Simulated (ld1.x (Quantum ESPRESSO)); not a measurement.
**Pseudopotential generation for chlorine: TM, PBEsol**

Do these settings give a usable potential? It is generated, then checked for transferability, scattering, ghosts and hardness.

The numbers are computed with ld1.x (Quantum ESPRESSO) 7.5 (PBEsol, scalar-relativistic, spin-unpolarised reference atom).

### Step 1. Settings

Typed settings, in words:

| Item | Value |
| --- | --- |
| element | chlorine (Cl, Z = 17) |
| type | norm-conserving Troullier–Martins (Kleinman–Bylander form) |
| frozen core | [Ne] |
| valence charge | 7 |
| reference configuration | 3s2 3p5 |
| partial waves | 3p (bound): rc 0.95 bohr; 3d channel at 0.2 Ry: rc 1.00 bohr; 3s (bound): rc 1.25 bohr |
| local potential | the s channel |
| core correction | a·sin(br)/r model core, default radius (core density twice the valence density) |

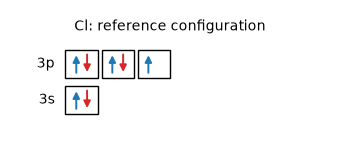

The outer shells as boxes. The arrows follow Hund's rule for the drawing; the calculation itself is spin-unpolarised.

The nodes and maxima of the atom's own shells, from an earlier all-electron run, set the scale for the radii.

All-electron outer shells of the reference configuration (PBEsol, scalar-relativistic, ld1.x):

```json
{"shell": "2s", "level (eV)": "-252.19", "outermost node (bohr)": "0.12", "outermost maximum (bohr)": "0.36"}
{"shell": "2p", "level (eV)": "-191.42", "outermost node (bohr)": "–", "outermost maximum (bohr)": "0.30"}
{"shell": "3s", "level (eV)": "-20.62", "outermost node (bohr)": "0.56", "outermost maximum (bohr)": "1.27"}
{"shell": "3p", "level (eV)": "-8.56", "outermost node (bohr)": "0.53", "outermost maximum (bohr)": "1.43"}
```

### Step 2. Generation

The input, Cl.in:

```
 &input
   title='Cl', zed=17., rel=1, dft='PBESOL', iswitch=3,
   config='[Ne] 3s2 3p5 3d-2',
   nld=3, rlderiv=1.35, eminld=-4.0, emaxld=5.0, deld=0.02
 /
 &inputp
   pseudotype=2, tm=.true., lloc=0,
   nlcc=.true.,
   file_pseudopw='Cl.UPF', file_wfcaegen='ae.wfc', file_wfcncgen='nc.wfc', file_beta='beta', file_chi='chi'
 /
3
3P  2  1   5.00   0.00  0.95  0.95  0.0
3D  3  2  -2.00   0.20  1.00  1.00  0.0
3S  1  0   2.00   0.00  1.25  1.25  0.0
 &test
   configts(1)='3s2 3p5'
 /
```

Run with:

```
$ ld1.x < Cl.in > Cl.out
```

The output, Cl.out (without the banner and most projector matrices):

```text
     Program LD1 v.7.5
     --------------------------- All-electron run ----------------------------

     Cl
     scalar relativistic calculation

     atomic number is 17.00
     dft =PBESOL   lsd =0 sic =0 latt =0  beta=0.20 tr2=1.0E-14
     Exchange-correlation= PBESOL
                           (   1   4  10   8   0   0   0)
     mesh =1157 r(mesh) = 101.16842 a.u. xmin = -7.00 dx = 0.01250
     1 Ry =  13.60569312 eV, c = 137.03599908

     n l     nl                  e(Ry)          e(Ha)          e(eV)
     1 0     1S 1( 2.00)      -201.8877      -100.9439     -2746.8221
     2 0     2S 1( 2.00)       -18.5357        -9.2678      -252.1910
     2 1     2P 1( 6.00)       -14.0691        -7.0346      -191.4200
     3 0     3S 1( 2.00)        -1.5154        -0.7577       -20.6182
     3 1     3P 1( 5.00)        -0.6293        -0.3146        -8.5614

     final scf error:  6.6E-15 reached in  21 iterations

     Etot =    -921.482478 Ry,    -460.741239 Ha,  -12537.407812 eV

     Ekin =     925.459962 Ry,     462.729981 Ha,   12591.524236 eV
     Encl =   -2198.997510 Ry,   -1099.498755 Ha,  -29918.885304 eV
     Eh   =     406.773187 Ry,     203.386593 Ha,    5534.431147 eV
     Exc  =     -54.718116 Ry,     -27.359058 Ha,    -744.477891 eV

     normalization and overlap integrals

     s(1S/1S) =  1.000000  <r> =   0.0911  <r2> =    0.0112  r(max) =   0.0596
     s(2S/2S) =  1.000000  <r> =   0.4448  <r2> =    0.2351  r(max) =   0.3603
     s(2P/2P) =  1.000000  <r> =   0.4073  <r2> =    0.2067  r(max) =   0.3025
     s(3S/3S) =  1.000000  <r> =   1.5369  <r2> =    2.7512  r(max) =   1.2735
     s(3P/3P) =  1.000000  <r> =   1.8431  <r2> =    4.0978  r(max) =   1.4252

     ------------------------ End of All-electron run ------------------------

     --------------------- Generating NC pseudopotential ---------------------

      Generating local pot.: lloc=0, matching radius rcloc =   1.2500

      Computing core charge for nlcc:

       r > 0.79 : true rho core
       r < 0.79 : rho core = a sin(br)/r    a=   7.55  b=   3.40

      Integrated core pseudo-charge :   2.26

      Wfc   3P  rcut= 0.943  Using Troullier-Martins method

      Wfc   3D  rcut= 0.992  Using Troullier-Martins method

     ------------------- End of pseudopotential generation -------------------

     [... the all-electron block is printed once more ...]


     Computing logarithmic derivative in   1.34724
     Computing logarithmic derivative in   1.34724
     Computing the partial wave expansion
       no projector for channel:   0
     R is outside the sphere for l=    1 j= 0.00
     R is outside the sphere for l=    2 j= 0.00

     ---------------------- Testing the pseudopotential ----------------------

     Cl
     scalar relativistic calculation

     atomic number is 17.00   valence charge is  7.00
     dft =PBESOL   lsd =0 sic =0 latt =0  beta=0.20 tr2=1.0E-14
     mesh =1157 r(mesh) = 101.16842 xmin = -7.00 dx = 0.01250

     n l     nl             e AE (Ry)        e PS (Ry)    De AE-PS (Ry)
     1 0     3S   1( 2.00)       -1.51541       -1.51543        0.00002
     2 1     3P   1( 5.00)       -0.62925       -0.62921       -0.00005

     eps = 8.1E-15  iter = 12

     Etot =    -921.482478 Ry,    -460.741239 Ha,  -12537.407812 eV
     Etotps =   -33.444934 Ry,     -16.722467 Ha,    -455.041511 eV

     Ekin =      12.199110 Ry,       6.099555 Ha,     165.977347 eV
     Encl =     -58.147327 Ry,     -29.073663 Ha,    -791.134687 eV
     Ehrt =      25.302671 Ry,      12.651336 Ha,     344.260380 eV
     Ecxc =      -9.565127 Ry,      -4.782563 Ha,    -130.140182 eV
     (Ecc =      -3.501599 Ry,      -1.750800 Ha,     -47.641685 eV)
     Epseu=      -3.234261 Ry,      -1.617131 Ha,     -44.004369 eV

     ---------------------- End of pseudopotential test ----------------------
```

Wall time 0.76 s (1 thread of Neoverse-V2, shared host). (Generation and the later configuration tests together.)

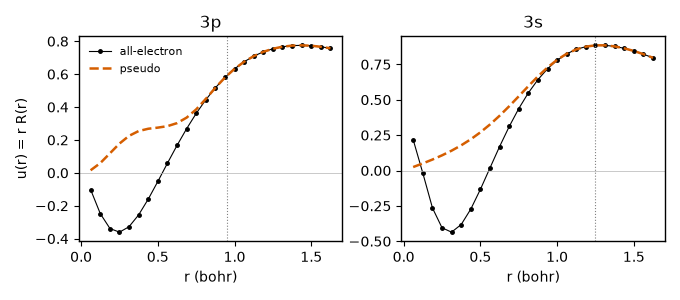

Bound waves of the atom and their pseudo partners (3p, 3s), with the matching radii dotted. The curves join 26 sampled radii.

### Step 3. Testing the new file in other configurations

The input, Cl.test.in:

```
 &input
   title='Cl', zed=17., rel=1, dft='PBESOL', iswitch=2,
   config='[Ne] 3s2 3p5 3d-2'
 /
 &test
   file_pseudo='Cl.UPF', nconf=8,
   configts(1)='3s2 3p5',
   configts(2)='3s2 3p4',
   configts(3)='3s2 3p3',
   configts(4)='3s2 3p2',
   configts(5)='3s2 3p4.5',
   configts(6)='3s2 3p1',
   configts(7)='3s1 3p6',
   configts(8)='3s2 3p5.3'
 /
```

Run with:

```
$ ld1.x < Cl.test.in > Cl.test.out
```

Cl.test.out, the pseudopotential blocks:

```text
     ---------------------- Testing the pseudopotential ----------------------

     Cl
     scalar relativistic calculation

     atomic number is 17.00   valence charge is  7.00
     dft =PBESOL   lsd =0 sic =0 latt =0  beta=0.20 tr2=1.0E-14
     mesh =1157 r(mesh) = 101.16842 xmin = -7.00 dx = 0.01250

     n l     nl             e AE (Ry)        e PS (Ry)    De AE-PS (Ry)
     1 0     3S   1( 2.00)       -1.51541       -1.51543        0.00002
     2 1     3P   1( 5.00)       -0.62925       -0.62921       -0.00005

     eps = 6.9E-15  iter = 12

     Etot =    -921.482478 Ry,    -460.741239 Ha,  -12537.407812 eV
     Etotps =   -33.444934 Ry,     -16.722467 Ha,    -455.041510 eV

     Ekin =      12.199110 Ry,       6.099555 Ha,     165.977347 eV
     Encl =     -58.147327 Ry,     -29.073663 Ha,    -791.134687 eV
     Ehrt =      25.302671 Ry,      12.651336 Ha,     344.260380 eV
     Ecxc =      -9.565127 Ry,      -4.782563 Ha,    -130.140182 eV
     (Ecc =      -3.501599 Ry,      -1.750800 Ha,     -47.641685 eV)
     Epseu=      -3.234261 Ry,      -1.617131 Ha,     -44.004369 eV

     ---------------------- End of pseudopotential test ----------------------

     ---------------------- Testing the pseudopotential ----------------------

     Cl
     [...]
     n l     nl             e AE (Ry)        e PS (Ry)    De AE-PS (Ry)
     1 0     3S   1( 2.00)       -2.35258       -2.35143       -0.00114
     2 1     3P   1( 4.00)       -1.42444       -1.42353       -0.00090

     eps = 8.4E-15  iter =  7

     Etot =    -920.465589 Ry,    -460.232794 Ha,  -12523.572332 eV
     Etotps =   -32.428361 Ry,     -16.214180 Ha,    -441.210322 eV
     dEtot_ae =       1.016889 Ry
     dEtot_ps =       1.016574 Ry,   Delta E=       0.000315 Ry

     [...]
     ---------------------- End of pseudopotential test ----------------------

     ---------------------- Testing the pseudopotential ----------------------

     Cl
     [...]
     n l     nl             e AE (Ry)        e PS (Ry)    De AE-PS (Ry)
     1 0     3S   1( 2.00)       -3.29449       -3.29105       -0.00345
     2 1     3P   1( 3.00)       -2.32496       -2.32233       -0.00263

     eps = 5.8E-15  iter = 10

     Etot =    -918.598883 Ry,    -459.299442 Ha,  -12498.174506 eV
     Etotps =   -30.563207 Ry,     -15.281604 Ha,    -415.833617 eV
     dEtot_ae =       2.883595 Ry
     dEtot_ps =       2.881727 Ry,   Delta E=       0.001868 Ry

     [...]
     ---------------------- End of pseudopotential test ----------------------

     ---------------------- Testing the pseudopotential ----------------------

     Cl
     [...]
     n l     nl             e AE (Ry)        e PS (Ry)    De AE-PS (Ry)
     1 0     3S   1( 2.00)       -4.32060       -4.31383       -0.00676  !
     2 1     3P   1( 2.00)       -3.31202       -3.30708       -0.00494

     eps = 8.8E-15  iter =  8

     Etot =    -915.787193 Ry,    -457.893597 Ha,  -12459.919519 eV
     Etotps =   -27.755087 Ry,     -13.877543 Ha,    -377.627192 eV
     dEtot_ae =       5.695284 Ry
     dEtot_ps =       5.689847 Ry,   Delta E=       0.005437 Ry

     [...]
     ---------------------- End of pseudopotential test ----------------------

     ---------------------- Testing the pseudopotential ----------------------

     Cl
     [...]
     n l     nl             e AE (Ry)        e PS (Ry)    De AE-PS (Ry)
     1 0     3S   1( 2.00)       -1.91910       -1.91867       -0.00043
     2 1     3P   1( 4.50)       -1.01205       -1.01168       -0.00037

     eps = 8.8E-15  iter = 10

     Etot =    -921.073510 Ry,    -460.536755 Ha,  -12531.843527 eV
     Etotps =   -33.036027 Ry,     -16.518013 Ha,    -449.478040 eV
     dEtot_ae =       0.408967 Ry
     dEtot_ps =       0.408908 Ry,   Delta E=       0.000060 Ry

     [...]
     ---------------------- End of pseudopotential test ----------------------

     ---------------------- Testing the pseudopotential ----------------------

     Cl
     [...]
     n l     nl             e AE (Ry)        e PS (Ry)    De AE-PS (Ry)
     1 0     3S   1( 2.00)       -5.41617       -5.40595       -0.01022  !
     2 1     3P   1( 1.00)       -4.37186       -4.36526       -0.00660  !

     eps = 1.9E-15  iter =  7

     Etot =    -911.951001 Ry,    -455.975501 Ha,  -12407.725466 eV
     Etotps =   -23.924552 Ry,     -11.962276 Ha,    -325.510106 eV
     dEtot_ae =       9.531477 Ry
     dEtot_ps =       9.520383 Ry,   Delta E=       0.011094 Ry

     [...]
     ---------------------- End of pseudopotential test ----------------------

     ---------------------- Testing the pseudopotential ----------------------

     Cl
     [...]
     n l     nl             e AE (Ry)        e PS (Ry)    De AE-PS (Ry)
     1 0     3S   1( 1.00)       -1.56365       -1.56310       -0.00055
     2 1     3P   1( 6.00)       -0.66919       -0.66893       -0.00026

     eps = 9.1E-15  iter =  8

     Etot =    -920.592127 Ry,    -460.296064 Ha,  -12525.293977 eV
     Etotps =   -32.554679 Ry,     -16.277340 Ha,    -442.928976 eV
     dEtot_ae =       0.890351 Ry
     dEtot_ps =       0.890255 Ry,   Delta E=       0.000096 Ry

     [...]
     ---------------------- End of pseudopotential test ----------------------

     ---------------------- Testing the pseudopotential ----------------------

     Cl
     [...]
     n l     nl             e AE (Ry)        e PS (Ry)    De AE-PS (Ry)
     1 0     3S   1( 2.00)       -1.28992       -1.29009        0.00017
     2 1     3P   1( 5.30)       -0.41595       -0.41600        0.00006

     eps = 1.5E-15  iter = 16

     Etot =    -921.638910 Ry,    -460.819455 Ha,  -12539.536175 eV
     Etotps =   -33.601385 Ry,     -16.800692 Ha,    -457.170129 eV
     dEtot_ae =      -0.156432 Ry
     dEtot_ps =      -0.156451 Ry,   Delta E=       0.000019 Ry

     [...]
     ---------------------- End of pseudopotential test ----------------------
```

Energies count from the reference configuration 3s2 3p5; the error is all-electron less pseudo.

| valence configuration | charge | ΔE all-electron (eV) | error AE − PS (meV) |
| --- | --- | --- | --- |
| 3s2 3p4 | +1 | 13.835 | +4.3 |
| 3s2 3p3 | +2 | 39.233 | +25 |
| 3s2 3p2 | +3 | 77.488 | +74 |
| 3s2 3p4.5 | +0.5 | 5.564 | +0.8 |
| 3s2 3p1 | +4 | 129.682 | +151 |
| 3s1 3p6 | 0 | 12.114 | +1.3 |
| 3s2 3p5.3 | -0.3 | -2.128 | +0.3 |

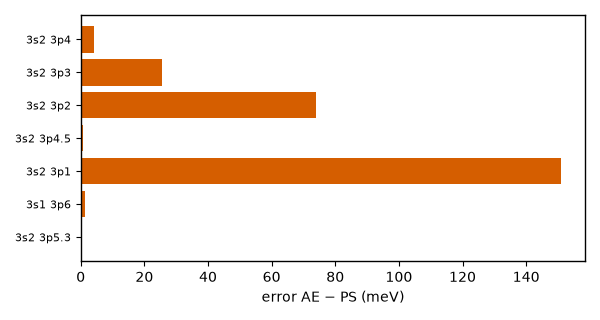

Error of the potential in each test configuration.

### Step 4. Does it scatter like the atom?

Taken from the files of the generation run. The phase is arctan(r·u′/u) with u = r·R, unwrapped, with energies in Ry. A pole is an energy at which the radial function vanishes at the test radius. The pseudo phase is shifted by a multiple of π to meet the all-electron one at the reference energy. Levels narrower than the energy grid can be missing from the poles. The last column is the largest difference on the grid between −1 and +1 Ry.

| channel | radius (bohr) | reference (Ry) | poles AE | poles PS | window around the reference with phases within 0.05 rad (Ry) | largest difference near zero (rad) |
| --- | --- | --- | --- | --- | --- | --- |
| s | 1.35 | -1.52 | none | none | the whole range | 0.008 |
| p | 1.35 | -0.63 | none | none | the whole range | 0.012 |
| d | 1.35 | 0.20 | none | none | the whole range | 0.001 |

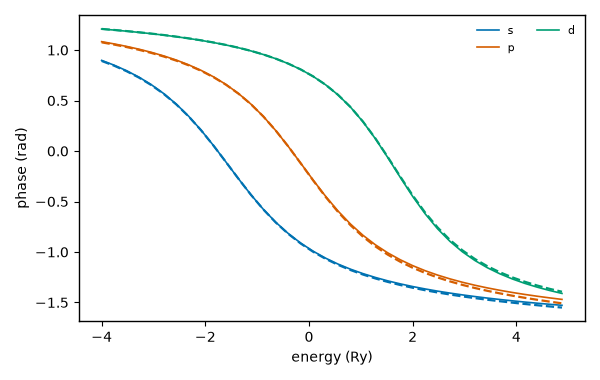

All-electron (solid) and pseudo (dashed) phases against energy.

### Step 5. Plane-wave convergence, by spherical Bessel functions

A separate test, outside the generator: the pseudo-atom's Hamiltonian at the reference potential is diagonalised in spherical Bessel functions j_l(qr) that vanish at 20 bohr, with q² up to the cutoff.

All-electron valence levels (Ry): 3p -0.6292, 3s -1.5154. The lowest levels of each channel (Ry) by cutoff; the last column sums, over occupied levels, occupation times the distance from the level at 400 Ry. A positive value at high cutoff is not a bound level.

| cutoff (Ry) | p #1 | d #1 | s #1 | f #1 | Σ f·Δε (mRy) |
| --- | --- | --- | --- | --- | --- |
| 8 | -0.4923 | 0.0753 | -1.2874 | 0.1192 | 1139.9 |
| 15 | -0.5136 | 0.0752 | -1.4291 | 0.1192 | 750.1 |
| 25 | -0.5186 | 0.0751 | -1.5032 | 0.1192 | 576.9 |
| 40 | -0.5205 | 0.0751 | -1.5085 | 0.1192 | 556.8 |
| 55 | -0.5269 | 0.0751 | -1.5128 | 0.1192 | 516.4 |
| 90 | -0.5805 | 0.0750 | -1.5153 | 0.1192 | 243.4 |
| 120 | -0.6204 | 0.0750 | -1.5154 | 0.1192 | 43.5 |
| 160 | -0.6287 | 0.0750 | -1.5155 | 0.1192 | 2.0 |
| 180 | -0.6288 | 0.0750 | -1.5155 | 0.1192 | 1.5 |
| 260 | -0.6288 | 0.0750 | -1.5155 | 0.1192 | 1.2 |
| 300 | -0.6290 | 0.0750 | -1.5155 | 0.1192 | 0.5 |
| 400 | -0.6291 | 0.0750 | -1.5155 | 0.1192 | 0.0 |

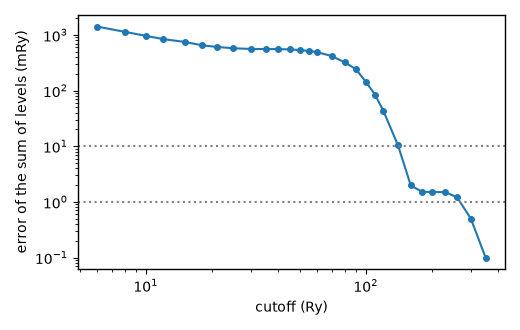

Occupation-weighted error of the valence levels against the cutoff; the dotted lines mark 10 and 1 mRy.

The sum stays within 10 mRy from 160 Ry and within 1 mRy from 300 Ry. The sum leaves out empty levels, which can need more. Ghost test: no level below the all-electron spectrum of its channel (p, d, s, f tested).

### Step 6. Summary of results

```
                                                quantity                  value
               cutoffs for 10 and 1 mRy, occupied levels      160 Ry and 300 Ry
                                            bound ghosts             none found
                            largest test error (AE − PS)  +151 meV, for 3s2 3p1
largest phase difference near zero energy, channels read              0.012 rad
```

In words: The worst unpolarised test, 3s2 3p1, is off by 151 meV on 129.7 eV; by total energies transferability rates as fair for so large an energy. That test lies far up in energy; among those under 40 eV, nearer to bonding, the largest error is 25 meV. It counts as very hard, with 160 Ry needed at the looser tolerance. The slowest occupied level is 3p: taken alone it needs 160 Ry to come within 1 mRy, against 70 Ry for 3s. The Bessel-basis test finds no level below the valence levels. Near zero energy the phases of the channels with partial waves agree within 0.012 rad. All of this concerns the isolated atom, not yet a solid.
